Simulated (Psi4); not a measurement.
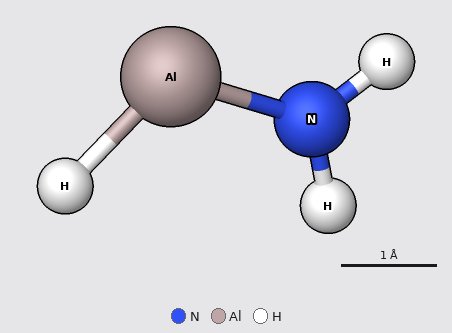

**Figure 1.** The input geometry (ball-and-stick view, seen at a tilt). Sticks mark near contacts. Bond lengths as drawn: Al–H 1.60 Å, Al–N 1.77 Å and H–N 1.01 Å.

# Geometry relaxation of AlNH3 (part 1 of 3)

The run: geometry relaxation of AlNH3, multiplicity 2. Method and program: HF/pcseg-1, UHF (Psi4 1.11).

The geometry comes from this level: PBE0-D4/def2-TZVP.

Input (job.in)
```
memory 1600 mb

molecule m {
  0 2
  N     -0.116600    -0.660800     0.175100
  Al     0.836600     0.833900     0.120800
  H      0.148500    -1.505300     0.655500
  H     -1.010300    -0.782800    -0.277400
  H      0.191800     2.041400    -0.715400
}

set basis pcseg-1
set reference uhf
set geom_maxiter 60

energy_value, wavefunction = optimize('scf', return_wfn=True)
```

Machine: 1 thread of Intel Xeon (Sapphire Rapids), 64 GiB of memory available, shared host.

Command:
```bash
psi4 job.in job.out -n 1
```

The program's output
```
Psi4 1.11 release

  Memory set to   1.490 GiB by Python driver.

gradient() will perform analytic gradient computation.

   => Loading Basis Set <=

    Name: PCSEG-1
    Role: ORBITAL
    Keyword: BASIS

         ---------------------------------------------------------
                                   SCF
                              UHF Reference
                        1 Threads,   1525 MiB Core
         ---------------------------------------------------------

  ==> Geometry <==

    Molecular point group: c1
    Full point group: C1

    Geometry (in Angstrom), charge = 0, multiplicity = 2:

       Center              X                  Y                   Z               Mass
    ------------   -----------------  -----------------  -----------------  -----------------
         N           -0.577077949043    -0.956155784408     0.053045872717    14.003074004430
         AL           0.376122050957     0.538544215592    -0.001254127283    26.981538530000
         H           -0.311977949043    -1.800655784408     0.533445872717     1.007825032230
         H           -1.470777949043    -1.078155784408    -0.399454127283     1.007825032230
         H           -0.268677949043     1.746044215592    -0.837454127283     1.007825032230

  Running in c1 symmetry.

  Rotational constants: A =      5.08033  B =      0.45751  C =      0.41972 [cm^-1]
  Rotational constants: A = 152304.41913  B =  13715.89504  C =  12582.74593 [MHz]
  Nuclear repulsion =   46.235092034097001

  Charge       = 0
  Multiplicity = 2
  Electrons    = 23
  Nalpha       = 12
  Nbeta        = 11

  ==> Algorithm <==

  SCF Algorithm Type is DF.
  DIIS enabled.
  MOM disabled.
  Fractional occupation disabled.
  Guess Type is SAD.
  Energy threshold   = 1.00e-08
  Density threshold  = 1.00e-08
  Integral threshold = 1.00e-12

  ==> Primary Basis <==

  Basis Set: PCSEG-1
    Blend: PCSEG-1
    Number of shells: 23
    Number of basis functions: 47
    Number of Cartesian functions: 49
    Spherical Harmonics?: true
    Max angular momentum: 2

   => Loading Basis Set <=

    Name: (PCSEG-1 AUX)
    Role: JKFIT
    Keyword: DF_BASIS_SCF

  ==> Integral Setup <==

  DFHelper Memory: AOs need 0.005 GiB; user supplied 1.118 GiB.
  SCF_SUBTYPE=INCORE selected. In-core MEM_DF algorithm will be used.
  Using in-core AOs.

  ==> MemDFJK: Density-Fitted J/K Matrices <==

    J tasked:                   Yes
    K tasked:                   Yes
    wK tasked:                   No
    Memory [MiB]:              1144
    Algorithm:                 Core
    Schwarz Cutoff:           1E-12
    Mask sparsity (%):       0.0905
    Fitting Condition:        1E-10

   => Auxiliary Basis Set <=

  Basis Set: (PCSEG-1 AUX)
    Blend: DEF2-UNIVERSAL-JKFIT
    Number of shells: 81
    Number of basis functions: 259
    Number of Cartesian functions: 308
    Spherical Harmonics?: true
    Max angular momentum: 4

  Minimum eigenvalue in the overlap matrix is 3.1092086146E-02.
  Reciprocal condition number of the overlap matrix is 6.7812873896E-03.
    Using symmetric orthogonalization.

  ==> Pre-Iterations <==

  SCF Guess: Superposition of Atomic Densities via on-the-fly atomic UHF (no occupation information).

   -------------------------
    Irrep   Nso     Nmo
   -------------------------
     A         47      47
   -------------------------
    Total      47      47
   -------------------------

  ==> Iterations <==

                           Total Energy        Delta E     RMS |[F,P]|

   @DF-UHF iter SAD:  -297.25166850286644   -2.97252e+02   0.00000e+00
   @DF-UHF iter   1:  -297.94841568622724   -6.96747e-01   1.07922e-02 ADIIS/DIIS
   @DF-UHF iter   2:  -298.02544697530266   -7.70313e-02   6.84608e-03 ADIIS/DIIS
   @DF-UHF iter   3:  -298.07075557119640   -4.53086e-02   6.76830e-04 ADIIS/DIIS
   @DF-UHF iter   4:  -298.07170545419791   -9.49883e-04   1.23707e-04 ADIIS/DIIS
   @DF-UHF iter   5:  -298.07175115026934   -4.56961e-05   3.96032e-05 DIIS
   @DF-UHF iter   6:  -298.07175879408595   -7.64382e-06   1.63771e-05 DIIS
   @DF-UHF iter   7:  -298.07176046300435   -1.66892e-06   6.79509e-06 DIIS
   @DF-UHF iter   8:  -298.07176081252226   -3.49518e-07   2.40264e-06 DIIS
   @DF-UHF iter   9:  -298.07176085790502   -4.53828e-08   7.71015e-07 DIIS
   @DF-UHF iter  10:  -298.07176086194806   -4.04305e-09   2.74393e-07 DIIS
   @DF-UHF iter  11:  -298.07176086245357   -5.05509e-10   1.05329e-07 DIIS
   @DF-UHF iter  12:  -298.07176086253247   -7.88987e-11   3.95678e-08 DIIS
   @DF-UHF iter  13:  -298.07176086254429   -1.18234e-11   1.25101e-08 DIIS
   @DF-UHF iter  14:  -298.07176086254486   -5.68434e-13   4.57699e-09 DIIS
  Energy and wave function converged.

  ==> Post-Iterations <==

   @Spin Contamination Metric:   4.016023823E-03
   @S^2 Expected:                7.500000000E-01
   @S^2 Observed:                7.540160238E-01
   @S   Expected:                5.000000000E-01
   @S   Observed:                5.000000000E-01

    Orbital Energies [Eh]
    ---------------------

    Alpha Occupied:

       1A    -58.446302     2A    -15.512357     3A     -4.884450
       4A     -3.208490     5A     -3.204325     6A     -3.202230
       7A     -1.105231     8A     -0.637910     9A     -0.598994
      10A     -0.472582    11A     -0.395288    12A     -0.296617

    Alpha Virtual:

      13A      0.052797    14A      0.100528    15A      0.140633
      16A      0.206354    17A      0.238284    18A      0.247413
      19A      0.271846    20A      0.300731    21A      0.436646
      22A      0.625696    23A      0.713340    24A      0.769371
      25A      0.811523    26A      0.841685    27A      0.949937
      28A      0.966672    29A      0.984554    30A      1.046318
      31A      1.193051    32A      1.243884    33A      1.366602
      34A      1.775706    35A      2.090949    36A      2.205805
      37A      2.214940    38A      2.339718    39A      2.357401
      40A      2.603222    41A      2.624504    42A      2.701822
      43A      2.809865    44A      2.920732    45A      3.197175
      46A      3.623064    47A      3.729332

    Beta Occupied:

       1A    -58.441204     2A    -15.511586     3A     -4.875454
       4A     -3.200400     5A     -3.199229     6A     -3.193184
       7A     -1.103096     8A     -0.634814     9A     -0.578923
      10A     -0.439316    11A     -0.399866

    Beta Virtual:

      12A      0.041411    13A      0.076850    14A      0.117040
      15A      0.152223    16A      0.225283    17A      0.246014
      18A      0.276850    19A      0.295109    20A      0.336745
      21A      0.463705    22A      0.649768    23A      0.753154
      24A      0.800213    25A      0.830737    26A      0.843353
      27A      0.959798    28A      0.973077    29A      0.984489
      30A      1.063171    31A      1.200762    32A      1.260237
      33A      1.368665    34A      1.775357    35A      2.092356
      36A      2.222045    37A      2.230451    38A      2.341009
      39A      2.360345    40A      2.608504    41A      2.625166
      42A      2.711961    43A      2.810339    44A      2.920737
      45A      3.199087    46A      3.623805    47A      3.730653

    Final Occupation by Irrep:
              A
    DOCC [    11 ]
    SOCC [     1 ]
    NA   [    12 ]
    NB   [    11 ]

  @DF-UHF Final Energy:  -298.07176086254486

   => Energetics <=

    Nuclear Repulsion Energy =             46.2350920340970006
    One-Electron Energy =                -505.0718576766507226
    Two-Electron Energy =                 160.7650047800088089
    Total Energy =                       -298.0717608625449202

  UHF NO Occupations:
  HONO-2 :   10  A 1.9993721
  HONO-1 :   11  A 1.9987142
  HONO-0 :   12  A 1.0000000
  LUNO+0 :   13  A 0.0012858
  LUNO+1 :   14  A 0.0006279
  LUNO+2 :   15  A 0.0000800
  LUNO+3 :   16  A 0.0000099

Computation Completed

Properties will be evaluated at   0.000000,   0.000000,   0.000000 [a0]

Properties computed using the SCF density matrix

 Multipole Moments:

 ------------------------------------------------------------------------------------
     Multipole            Electronic (a.u.)      Nuclear  (a.u.)        Total (a.u.)
 ------------------------------------------------------------------------------------

 L = 1.  Multiply by 2.5417464519 to convert [e a0] to [Debye]
 Dipole X            :          2.2994100           -2.2703034            0.0291065
 Dipole Y            :          1.1859815           -1.5586141           -0.3726326
 Dipole Z            :          0.8211984           -0.6584655            0.1627329
 Magnitude           :                                                    0.4076570

 ------------------------------------------------------------------------------------

	total time  =          0 seconds =       0.00 minutes

         ------------------------------------------------------------
                                   SCF GRAD
         ------------------------------------------------------------

  ==> Geometry <==

    Molecular point group: c1
    Full point group: C1

    Geometry (in Angstrom), charge = 0, multiplicity = 2:

       Center              X                  Y                   Z               Mass
    ------------   -----------------  -----------------  -----------------  -----------------
         N           -0.577077949043    -0.956155784408     0.053045872717    14.003074004430
         AL           0.376122050957     0.538544215592    -0.001254127283    26.981538530000
         H           -0.311977949043    -1.800655784408     0.533445872717     1.007825032230
         H           -1.470777949043    -1.078155784408    -0.399454127283     1.007825032230
         H           -0.268677949043     1.746044215592    -0.837454127283     1.007825032230

  Nuclear repulsion =   46.235092034097001

  ==> Basis Set <==

  Basis Set: PCSEG-1
    Blend: PCSEG-1
    Number of shells: 23
    Number of basis functions: 47
    Number of Cartesian functions: 49
    Spherical Harmonics?: true
    Max angular momentum: 2

  ==> DFJKGrad: Density-Fitted SCF Gradients <==

    Gradient:                    1
    J tasked:                  Yes
    K tasked:                  Yes
    wK tasked:                  No
    Integrals threads:           1
    Memory [MiB]:             1144
    Schwarz Cutoff:          1E-12
    Fitting Condition:       1E-10

   => Auxiliary Basis Set <=

  Basis Set: (PCSEG-1 AUX)
    Blend: DEF2-UNIVERSAL-JKFIT
    Number of shells: 81
    Number of basis functions: 259
    Number of Cartesian functions: 308
    Spherical Harmonics?: true
    Max angular momentum: 4

  -Total Gradient:
     Atom            X                  Y                   Z
    ------   -----------------  -----------------  -----------------
       1        0.004356096087     0.006856544304    -0.000249611114
       2       -0.000076608786    -0.004810274780     0.001850768730
       3        0.003042981699    -0.004764673491     0.003571936141
       4       -0.005914393618     0.000630342424    -0.003560827305
       5       -0.001408075383     0.002088061543    -0.001612266452

	total time  =          1 seconds =       0.02 minutes

    			-----------------------------------------

    			 OPTKING 3.0: for geometry optimizations

    			        with contributions from

    			-----------------------------------------

	                            ===> Fragment 1 <==

	 Z (Atomic Numbers)          Masses                          Geom
	       7.000000            14.003074         -1.09051928 -1.80687257  0.10024217
	      13.000000            26.981539          0.71076767  1.01770107 -0.00236996
	       1.000000             1.007825         -0.58955288 -3.40274628  1.00806660
	       1.000000             1.007825         -2.77936752 -2.03741915 -0.75485890
	       1.000000             1.007825         -0.50772774  3.29954537 -1.58255894

	 - Coordinate -           - BOHR/RAD -       - ANG/DEG -
	 R(1,2)           =         3.351624           1.773603
	 R(1,3)           =         1.903136           1.007096
	 R(1,4)           =         1.906976           1.009128
	 R(2,5)           =         3.031261           1.604074
	 B(1,2,5)         =         2.020078         115.741951
	 B(2,1,3)         =         2.189303         125.437838
	 B(2,1,4)         =         2.170163         124.341189
	 B(3,1,4)         =         1.923719         110.220971
	 D(3,1,2,5)       =         3.141254         179.980594
	 D(4,1,2,5)       =         0.000018           0.001020

	        --- Internal Coordinate Step in ANG or DEG, aJ/ANG or AJ/DEG ---
	-------------------------------------------------------------------------------
	           Coordinate      Previous         Force          Change          New
	           ----------      --------        ------          ------        ------
	               R(1,2)       1.77360        0.02553        0.00579       1.77939
	               R(1,3)       1.00710       -0.05355       -0.00740       0.99970
	               R(1,4)       1.00913       -0.05568       -0.00775       1.00138
	               R(2,5)       1.60407       -0.02454       -0.01209       1.59199
	             B(1,2,5)     115.74195        0.00006        0.29009     116.03204
	             B(2,1,3)     125.43784        0.00008        0.36157     125.79941
	             B(2,1,4)     124.34119        0.00007        0.34502     124.68620
	             B(3,1,4)     110.22097       -0.00015       -0.70658     109.51439
	           D(3,1,2,5)     179.98059        0.00000        0.01577     179.99636
	           D(4,1,2,5)       0.00102       -0.00000       -0.00312      -0.00210
	-------------------------------------------------------------------------------

	                                 ==> Convergence Check <==

	Measures of convergence in internal coordinates in au.

	Criteria marked as inactive (o), active & met (*), and active & unmet ( ).

	----------------------------------------------------------------------------------------------~
	   Step    Total Energy     Delta E     Max Force     RMS Force      Max Disp      RMS Disp   ~
	----------------------------------------------------------------------------------------------~
	  Convergence Criteria     1.00e-06 *    3.00e-04 *             o    1.20e-03 *             o~
	----------------------------------------------------------------------------------------------~
	     1    -298.07176086   -2.98e+02      6.76e-03      3.36e-03 o    2.28e-02      1.14e-02 o  ~
	----------------------------------------------------------------------------------------------
```

Run time: the Psi4 run behind this (5 atoms in its input) took 4.2 s (wall time) on one thread of Intel Xeon Platinum 8488C (Sapphire Rapids). The machine was shared with other jobs.
